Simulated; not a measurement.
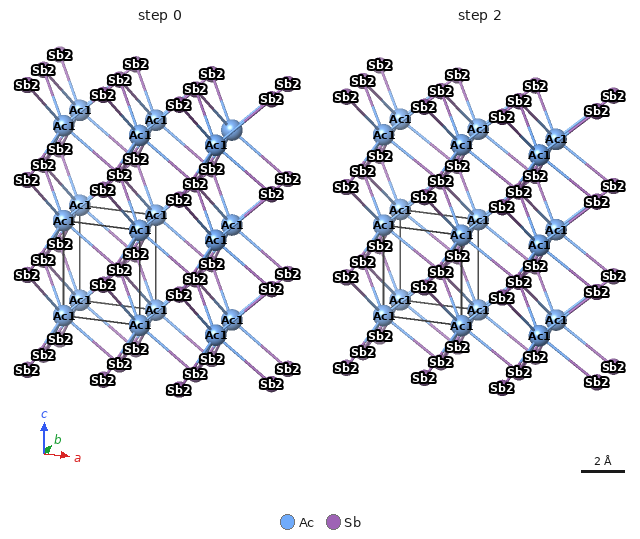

The structure of solid AcSb (built on the WC type) (coarse preliminary run) before (left) and after (right) a relaxation, at one scale.

Style: ball-and-stick. Shown: the cell of the calculation, repeated 2 × 1 × 2 with one cell outlined, from a free direction.

The calculation used DFT PBE, scalar-relativistic, plane waves, PAW. (plane-wave cutoff 600 eV; k-point mesh 6 × 6 × 4; occupations gaussian; smearing width 0.05 eV; no spin polarisation; cell relaxed at fixed volume; force threshold 0.04 eV/Å; at most 40 steps)

### What changed between the two?

The energy falls by 23.8 meV per atom in 1 accepted move (2 points after the start). All forces vanish by symmetry, so only the cell relaxes. Pressure: −1.96 GPa at the start and −1.44 GPa at the end. At 1 point the geometry stayed and the basis and grid were re-selected for the new cell (energy shift of less than 0.05 meV per atom at most each time). The atoms keep their places relative to the cell (all moves are under 0.005 Å). The drawn cell changes at constant volume: a = b 4.601 → 4.717 Å (+2.5 %), c 4.491 → 4.274 Å (−4.8 %). Near-neighbour distances that change, for instance: Ac1–Sb2 3.478 → 3.461 Å. Bond angles that change, for instance: Sb2–Ac1–Sb2 80.4° → 76.2°, Ac1–Sb2–Ac1 80.4° → 76.2°, Ac1–Sb2–Ac1 82.8° → 85.9°. The space group stays P-6m2 (No. 187). The run took roughly 40 core-seconds on a shared host.
